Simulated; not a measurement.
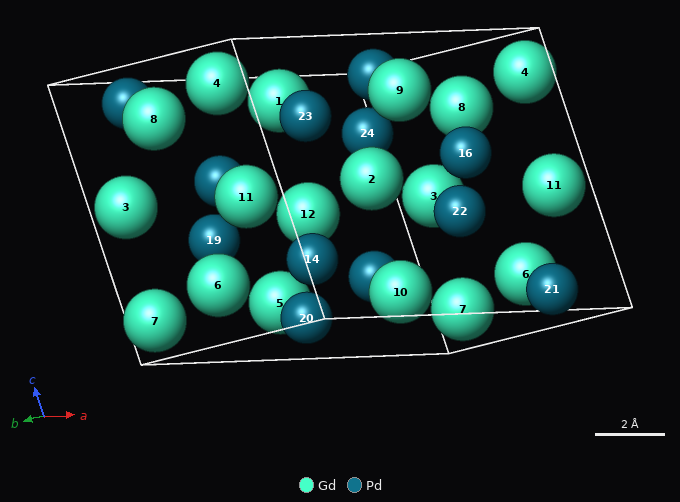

**Figure 1.** The input geometry (spheres-only view of the cell of the calculation, seen at an oblique angle; atoms are numbered from 1 in the order of the input). An atom can appear more than once, as a periodic image.

## GdPd: single-point calculation (part 1 of 2)

GdPd (Cmcm, 24 atoms in the cell), computed with DFT PBE, scalar-relativistic, plane waves, PAW, spin-polarised.

The structure was built on a prototype by a generator; it need not be a known phase. It belongs to a series of runs on one base structure; here: the perfect crystal in a cell of 24 atoms. Figures and captions count atoms from 1; the log counts them from 0 in places.

Input:
```yaml
crystal:
  lattice:
    - [5.7327151574, -5.3522986613, 4.558758557]
    - [-5.7327151574, 5.3522986613, 4.558758557]
    - [-5.7327151574, -5.3522986613, -4.558758557]
  atoms:
    - { symbol: Gd, position: [0.4876800223, 0.625, 0.8626800223], spin: 7.68 }
    - { symbol: Gd, position: [0.4876800223, 0.2916666667, 0.529346689], spin: 7.68 }
    - { symbol: Gd, position: [0.9876800223, 0.7916666667, 0.529346689], spin: 7.68 }
    - { symbol: Gd, position: [0.9876800223, 0.125, 0.8626800223], spin: 7.68 }
    - { symbol: Gd, position: [0.4876800223, 0.9583333333, 0.1960133557], spin: 7.68 }
    - { symbol: Gd, position: [0.9876800223, 0.4583333333, 0.1960133557], spin: 7.68 }
    - { symbol: Gd, position: [0.0123199777, 0.875, 0.1373199777], spin: 7.68 }
    - { symbol: Gd, position: [0.0123199777, 0.5416666667, 0.8039866443], spin: 7.68 }
    - { symbol: Gd, position: [0.5123199777, 0.0416666667, 0.8039866443], spin: 7.68 }
    - { symbol: Gd, position: [0.5123199777, 0.375, 0.1373199777], spin: 7.68 }
    - { symbol: Gd, position: [0.0123199777, 0.2083333333, 0.470653311], spin: 7.68 }
    - { symbol: Gd, position: [0.5123199777, 0.7083333333, 0.470653311], spin: 7.68 }
    - { symbol: Pd, position: [0.2108339448, 0.625, 0.5858339448] }
    - { symbol: Pd, position: [0.2108339448, 0.2916666667, 0.2525006115] }
    - { symbol: Pd, position: [0.7108339448, 0.7916666667, 0.2525006115] }
    - { symbol: Pd, position: [0.7108339448, 0.125, 0.5858339448] }
    - { symbol: Pd, position: [0.2108339448, 0.9583333333, 0.9191672782] }
    - { symbol: Pd, position: [0.7108339448, 0.4583333333, 0.9191672782] }
    - { symbol: Pd, position: [0.2891660552, 0.875, 0.4141660552] }
    - { symbol: Pd, position: [0.2891660552, 0.5416666667, 0.0808327218] }
    - { symbol: Pd, position: [0.7891660552, 0.0416666667, 0.0808327218] }
    - { symbol: Pd, position: [0.7891660552, 0.375, 0.4141660552] }
    - { symbol: Pd, position: [0.2891660552, 0.2083333333, 0.7474993885] }
    - { symbol: Pd, position: [0.7891660552, 0.7083333333, 0.7474993885] }
basis:
  ecutwfc: 420
  xc_grid: 2
kpoints:
  mp_grid: { grid: [3, 3, 3], shift: [0.0, 0.0, 0.0] }
hamiltonian:
  xc: pbe
scf:
  occupations: { method: gaussian, width: 0.05 }
  lower_state_search: "off"
output:
  forces: true
  stress: true
  eigenvalues: true
  populations: true
  write_density: true
  write_potential: true
  elf: true
  volumetric_format: npy
magnetization:
  spin_polarized: true
```

Hardware: 8 threads of Intel Xeon (Granite Rapids), 32 GiB of memory available, shared host.

Launch command:
```bash
dft run input.yaml --threads 8 --pin off --max-ram 14336MiB --backend cpu --events-out ev --progress --plain --runs-dir out
```

Output:
```
Gd: projections on atomic orbitals take those of the free atom [Kr 4d10] 4f7 5s2 5p6 5d1 6s2, of charge +0.00 (hamiltonian.pseudopotentials.projection_atoms); the dataset's partial waves leave at most 2.5e-4 of an orbital's norm unspanned inside its sphere
Engine: dft, x86_64-unknown-linux-gnu
Pseudopotentials: kind: paw
Pseudopotential: Gd, paw, valence charge 18, recommended cutoff 420 eV (normal), Gd.paw
Pseudopotential: Pd, paw, valence charge 18, recommended cutoff 420 eV (normal), Pd.paw
Functional definition: PBE
  parameter kappa = 0.804
  parameter beta = 0.06672455060314922
  exchange = pbe_x(kappa = kappa, mu = beta*pi^2/3)
  correlation = pbe_c(beta = beta)
Crystal: 24 atoms, lattice volume = 559.509 Å³
Basis set: ecut = 420 eV, 10949 PW (Γ), exchange–correlation on 128×128×128 points (8 copies of the dense FFT grid, shifted against one another)
Bands: 315, of which v1, the nominal top of the filled ones, is band 216 counted from 1 (215 counted from 0)
Symmetry: 48 space group operations
Space group: Cmcm (ITA 63), of the structure as read, at distance tolerance 8.2e-5 Å
Magnetic group: BNS 63.457 (UNI 555), of the structure as read, at distance tolerance 8.2e-5 Å
k-points: 8 of 27
Non-local potential: Gd, projectors of the file, l = 0: 3, l = 1: 2, l = 2: 2, l = 3: 3
Non-local potential: Pd, projectors of the file, l = 0: 2, l = 1: 2, l = 2: 2, l = 3: 1
PAW form: soft (Blöchl's): semilocal exchange-correlation on the pseudo side does not see the compensation charge
PAW one-centre angular grid: Gd, 590 points (default); XC on 64 Gauss nodes
PAW one-centre angular grid: Pd, 590 points (default); XC on 64 Gauss nodes
Initial density: superposition of atomic densities (chi_scale 0.1, normalization cell, long waves kept (reshape's long-wave potential 0.00 eV rms))
Starting moments: Σ|m| = 92.16 μB on 12 of 24 sites
Initial wavefunctions: pseudopotential atomic-orbital guess
Functional: x = pbe(κ = 0.804, μ = 0.2195149727645171), c = pbe(β = 0.06672455060314922)
SCF iter   1: F=—  HF=-196115.217331 eV  |F-HF|=—  |Δ(HF+E_count)|=         —  Δρ=7.69e-1 (↑3.63e-1 ↓7.69e-1)  dr2=1.01e4  dr2_m=3.59e2  M=22.925 μB ∫|m|=22.960 μB  β_m=0.02  ethr=3.10e-3  ⟨swp⟩=5.8  Hψ=15693  notcnv=0  defer=160
Mixer restart at iter 1: flushing history
preconditioner: auto → Kerker (q_TF=auto, 2.613 Å⁻¹)  [metal: Δε(μ)=0.022 eV  Ē_g=10.723 eV  σ=0.050 eV  W_gap=0.24  n_scr=170 (ndim 8)  ℏωp=27.7 eV  f_vac=0.000  D(μ)=25.62/eV (n_scr^D=216)]
spin=Collinear: Kerker preconditioning applied to the charge; magnetization (m = ρ↑ − ρ↓) channel mixes plain (no charge-response kernel on spin).
SCF iter   2: F=—  HF=-195906.110242 eV  |F-HF|=—  |Δ(HF+E_count)|=    2.09e2  Δρ=6.97e-1 (↑3.40e-1 ↓6.97e-1)  dr2=8.57e3  dr2_m=2.90e2  M=23.305 μB ∫|m|=23.479 μB  β_m=0.03  ethr=3.10e-3  ⟨swp⟩=3.0  Hψ=11172  notcnv=0  defer=787
Mixer restart at iter 2: flushing history
SCF iter   3: F=—  HF=-195766.189990 eV  |F-HF|=—  |Δ(HF+E_count)|=    1.40e2  Δρ=2.68e-1 (↑2.68e-1 ↓2.20e-1)  dr2=2.22e3  dr2_m=4.76e1  M=67.314 μB ∫|m|=72.718 μB  β_m=0.11  ethr=3.10e-3  ⟨swp⟩=3.2  Hψ=9473  notcnv=0  defer=801
Mixer restart at iter 3: flushing history
SCF iter   4: F=—  HF=-195699.237527 eV  |F-HF|=—  |Δ(HF+E_count)|=    6.70e1  Δρ=2.54e-1 (↑1.60e-1 ↓2.54e-1)  dr2=2.23e2  dr2_m=1.91e2  M=91.728 μB ∫|m|=96.342 μB  β_m=0.23  ethr=3.10e-3  ⟨swp⟩=4.4  Hψ=11099  notcnv=0  defer=782
Mixer restart at iter 4: flushing history
SCF iter   5: F=—  HF=-195680.576384 eV  |F-HF|=—  |Δ(HF+E_count)|=    1.87e1  Δρ=2.06e-1 (↑1.28e-1 ↓2.06e-1)  dr2=1.49e2  dr2_m=1.24e2  M=90.961 μB ∫|m|=94.814 μB  β_m=0.39  ethr=3.10e-3  ⟨swp⟩=3.8  Hψ=10046  notcnv=0  defer=758
Mixer restart at iter 5: flushing history
SCF iter   6: F=—  HF=-195658.209780 eV  |F-HF|=—  |Δ(HF+E_count)|=    2.24e1  Δρ=1.40e-1 (↑8.10e-2 ↓1.40e-1)  dr2=7.65e1  dr2_m=5.38e1  M=89.933 μB ∫|m|=92.629 μB  β_m=0.72  ethr=3.10e-3  ⟨swp⟩=3.2  Hψ=9049  notcnv=0  defer=756
Mixer restart at iter 6: flushing history
SCF iter   7: F=—  HF=-195640.484404 eV  |F-HF|=—  |Δ(HF+E_count)|=    1.77e1  Δρ=4.96e-2 (↑2.65e-2 ↓4.96e-2)  dr2=2.15e1  dr2_m=4.79e0  M=86.619 μB ∫|m|=88.020 μB  β_m=0.30  ethr=3.10e-3  ⟨swp⟩=3.0  Hψ=9973  notcnv=0  defer=759
Mixer restart at iter 7: flushing history
spin-set hold released at iteration 7 (site moments contracting): the magnetisation degrees of freedom join the quasi-Newton model from the next iteration; the mixer history was flushed
SCF iter   8: F=—  HF=-195660.369316 eV  |F-HF|=—  |Δ(HF+E_count)|=    1.99e1  Δρ=3.64e-2 (↑2.01e-2 ↓3.64e-2)  dr2=4.96e0  dr2_m=3.10e0  M=86.716 μB ∫|m|=87.774 μB  β_m=0.65  ethr=3.10e-3  ⟨swp⟩=2.3  Hψ=8270  notcnv=0  defer=766
SCF iter   9: F=—  HF=-195684.035871 eV  |F-HF|=—  |Δ(HF+E_count)|=    2.37e1  Δρ=2.36e-2 (↑2.16e-2 ↓2.36e-2)  dr2=1.33e1  dr2_m=3.96e-2  M=87.574 μB ∫|m|=88.128 μB  β_m=0.57  ethr=1.15e-3  ⟨swp⟩=3.3  Hψ=10074  notcnv=0  defer=763
SCF iter  10: F=—  HF=-195681.749461 eV  |F-HF|=—  |Δ(HF+E_count)|=    2.29e0  Δρ=4.99e-3 (↑2.73e-3 ↓4.99e-3)  dr2=3.61e-1  dr2_m=8.06e-3  M=87.384 μB ∫|m|=87.770 μB  β_m=0.75  ethr=1.15e-3  ⟨swp⟩=2.8  Hψ=9816  notcnv=0  defer=768
SCF iter  11: F=—  HF=-195681.698216 eV  |F-HF|=—  |Δ(HF+E_count)|=   5.12e-2  Δρ=4.69e-3 (↑1.63e-3 ↓4.69e-3)  dr2=1.54e-1  dr2_m=2.09e-2  M=86.413 μB ∫|m|=86.770 μB  β_m=0.57  ethr=8.36e-5  ⟨swp⟩=2.7  Hψ=9022  notcnv=0  defer=770
SCF iter  12: F=—  HF=-195681.662629 eV  |F-HF|=—  |Δ(HF+E_count)|=   3.56e-2  Δρ=1.05e-3 (↑9.79e-4 ↓1.05e-3)  dr2=3.19e-2  dr2_m=4.68e-4  M=86.918 μB ∫|m|=87.246 μB  β_m=0.60  ethr=3.58e-5  ⟨swp⟩=2.6  Hψ=8872  notcnv=0  defer=770
SCF iter  13: F=—  HF=-195681.663322 eV  |F-HF|=—  |Δ(HF+E_count)|=   6.93e-4  Δρ=7.51e-4 (↑4.42e-4 ↓7.51e-4)  dr2=5.54e-3  dr2_m=9.68e-4  M=86.626 μB ∫|m|=86.935 μB  β_m=0.80  ethr=7.39e-6  ⟨swp⟩=2.2  Hψ=7130  notcnv=0  defer=770
SCF iter  14: F=—  HF=-195681.667371 eV  |F-HF|=—  |Δ(HF+E_count)|=   4.05e-3  Δρ=2.71e-4 (↑1.52e-4 ↓2.71e-4)  dr2=9.21e-4  dr2_m=1.29e-4  M=86.423 μB ∫|m|=86.699 μB  β_m=0.90  ethr=1.28e-6  ⟨swp⟩=2.0  Hψ=7806  notcnv=0  defer=770
SCF iter  15: F=—  HF=-195681.667771 eV  |F-HF|=—  |Δ(HF+E_count)|=   4.00e-4  Δρ=6.47e-5 (↑4.29e-5 ↓6.47e-5)  dr2=2.88e-5  dr2_m=1.18e-5  M=86.336 μB ∫|m|=86.592 μB  β_m=0.95  ethr=2.13e-7  ⟨swp⟩=2.1  Hψ=6923  notcnv=0  defer=770
SCF iter  16: F=—  HF=-195681.668225 eV  |F-HF|=—  |Δ(HF+E_count)|=   4.54e-4  Δρ=1.49e-5 (↑1.27e-5 ↓1.49e-5)  dr2=1.84e-6  dr2_m=5.46e-7  M=86.302 μB ∫|m|=86.551 μB  β_m=0.98  ethr=6.66e-9  ⟨swp⟩=2.5  Hψ=8588  notcnv=0  defer=770
SCF iter  17: F=—  HF=-195681.668228 eV  |F-HF|=—  |Δ(HF+E_count)|=   2.77e-6  Δρ=5.07e-6 (↑3.41e-6 ↓5.07e-6)  dr2=1.92e-7  dr2_m=5.03e-8  M=86.296 μB ∫|m|=86.544 μB  β_m=0.99  ethr=4.26e-10  ⟨swp⟩=2.5  Hψ=7299  notcnv=0  defer=770
SCF iter  18: F=-195681.668228 eV  HF=-195681.668228 eV  |F-HF|=1.28e-9  |Δ(HF+E_count)|=   1.80e-7  Δρ=9.72e-7 (↑9.72e-7 ↓8.18e-7)  dr2=1.64e-8  dr2_m=1.34e-9  M=86.294 μB ∫|m|=86.542 μB  ethr=2.31e-11  ⟨swp⟩=16.2  Hψ=39771  notcnv=0
SCF 1 converged in 18 iterations: F = -195681.668228 eV  dr2 = 1.64e-8
  greatest PAW one-centre occupation: 0.999 electrons in one spin orbital (limit 2), on the Gd atom at site 11 (counted from 0), in its partial waves of l = 0
```

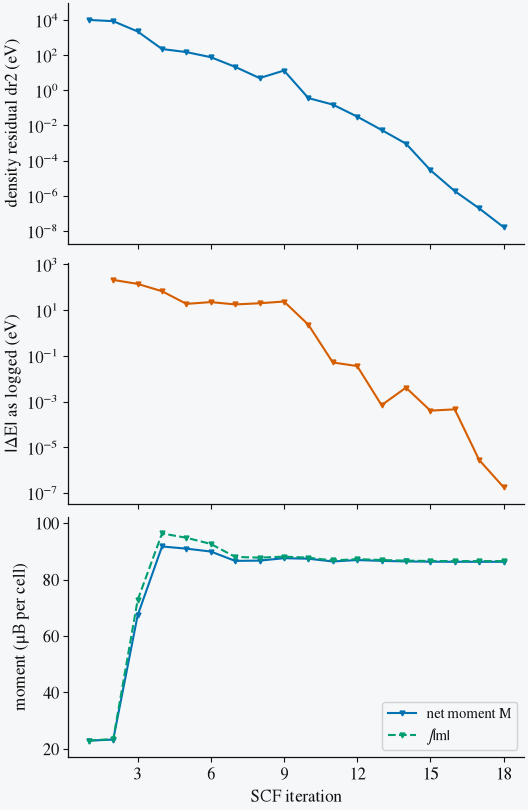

**Figure 2.** Convergence of the self-consistent field: density residual dr2, size of the energy change and magnetic moment against the SCF iteration. The residual comes down, with one marked jump up, by a factor of about 2.5, at step 9. The net moment doesn't settle. Over the last steps it still swings between 86.3 and 86.6 μB per cell.

```
SCF converged after 18 iterations
Magnetization: 86.2941 μB (259.1471 up, 172.8529 down)
Absolute magnetization: 86.5515 μB (∫|ρ↑−ρ↓|, with the PAW one-centre terms)
Spin contamination: 0.1616 ħ² per cell (⟨S²⟩ above its minimum at these occupations)
Per-site moments (μB) at R_I (Å): [(6.982515823602213, 1.2224543842412599), (6.982515823602216, 1.2224543842412603), (6.982515823602216, 1.2224543842412599), (6.982515823602216, 1.2224543842412596), (6.982515823602212, 1.2224543842412596), (6.982515823602214, 1.2224543842412594), (6.982515823602218, 1.22245438424126), (6.982515823602218, 1.2224543842412599), (6.9825158236022125, 1.2224543842412596), (6.9825158236022125, 1.2224543842412596), (6.982515823602219, 1.2224543842412599), (6.982515823602217, 1.2224543842412599), (0.0044210230495460925, 1.2077500291498562), (0.004421023049545737, 1.2077500291498562), (0.004421023049545991, 1.2077500291498564), (0.004421023049546336, 1.2077500291498562), (0.00442102304954536, 1.2077500291498564), (0.004421023049546212, 1.2077500291498562), (0.004421023049545562, 1.2077500291498562), (0.004421023049545552, 1.2077500291498562), (0.0044210230495460735, 1.2077500291498564), (0.004421023049545247, 1.2077500291498562), (0.004421023049546221, 1.2077500291498564), (0.004421023049545911, 1.2077500291498562)]
Free energy (F): -195681.668228 eV
Harris-Foulkes:  -195681.668228 eV  (|F-HF|=1.28e-9)
Internal energy: -195681.636119 eV  (E = F + TS)
E sigma→0 (E₀):  -195681.652173 eV
Entropy (-TS):   -0.032110 eV (-1.338 meV/atom)
Fermi energy:    15.259288 eV
--- Per-component energies (eV) ---
  E_band       = -2516.939387
  E_kinetic    = 11015.494771
  E_local      = -50869.658623  (includes V_loc(G=0)·N_el)
  E_nonlocal   = 6073.038936
  E_hartree    = 21036.263434
  E_xc         = -4831.069894
  E_vxc        = -5583.885337  (∫ρ·V_xc dr)
  E_paw        = -122406.622983  (= ΣΔE_a)
  E_vpaw       = -5224.448955  (= ΣTr[D̂ρ^β])
  E_aug_tail   = 0.002321  (compensation charges beyond the density's cutoff)
  E_ewald      = -55699.084082
  E_smearing   = -0.032110  (= −TS)
  E_closure    = -0.000000  (closes the sum)
  Σ components = -195681.668228   (vs F -195681.668228, Δ=0.00e0)
--- Forces (eV/Å), atoms counted from 1 ---
  atom   1  Gd     0.00000000     0.00324903    -0.00000000
  atom   2  Gd     0.00000000     0.00324903     0.00000000
  atom   3  Gd     0.00000000     0.00324903    -0.00000000
  atom   4  Gd     0.00000000     0.00324903     0.00000000
  atom   5  Gd     0.00000000     0.00324903     0.00000000
  atom   6  Gd     0.00000000     0.00324903    -0.00000000
  atom   7  Gd    -0.00000000    -0.00324903     0.00000000
  atom   8  Gd    -0.00000000    -0.00324903     0.00000000
  atom   9  Gd    -0.00000000    -0.00324903     0.00000000
  atom  10  Gd    -0.00000000    -0.00324903     0.00000000
  atom  11  Gd    -0.00000000    -0.00324903     0.00000000
  atom  12  Gd    -0.00000000    -0.00324903     0.00000000
  atom  13  Pd    -0.00000000    -0.02091556    -0.00000000
  atom  14  Pd    -0.00000000    -0.02091556     0.00000000
  atom  15  Pd    -0.00000000    -0.02091556    -0.00000000
  atom  16  Pd    -0.00000000    -0.02091556     0.00000000
  atom  17  Pd    -0.00000000    -0.02091556     0.00000000
  atom  18  Pd    -0.00000000    -0.02091556    -0.00000000
  atom  19  Pd     0.00000000     0.02091556     0.00000000
  atom  20  Pd     0.00000000     0.02091556     0.00000000
  atom  21  Pd     0.00000000     0.02091556    -0.00000000
  atom  22  Pd     0.00000000     0.02091556    -0.00000000
  atom  23  Pd     0.00000000     0.02091556     0.00000000
  atom  24  Pd     0.00000000     0.02091556    -0.00000000
  max |Σ_I F_I| component: 5.55e-17 eV/Å
--- Stress (GPa, compression-positive) ---
       -0.027651      -0.000000       0.000000
       -0.000000      -0.025332      -0.000000
        0.000000      -0.000000      -0.126684
  P = ⅓ Tr σ = -0.0599 GPa (-0.599 kbar)
--- Band table (eV; the first three rows and the last of 16) ---
```

The PBE single point behind this (24 atoms in its input) took 33 s of wall time on 8 threads of Intel Xeon 6975P-C (Granite Rapids). The machine was shared, and the program was a development build.
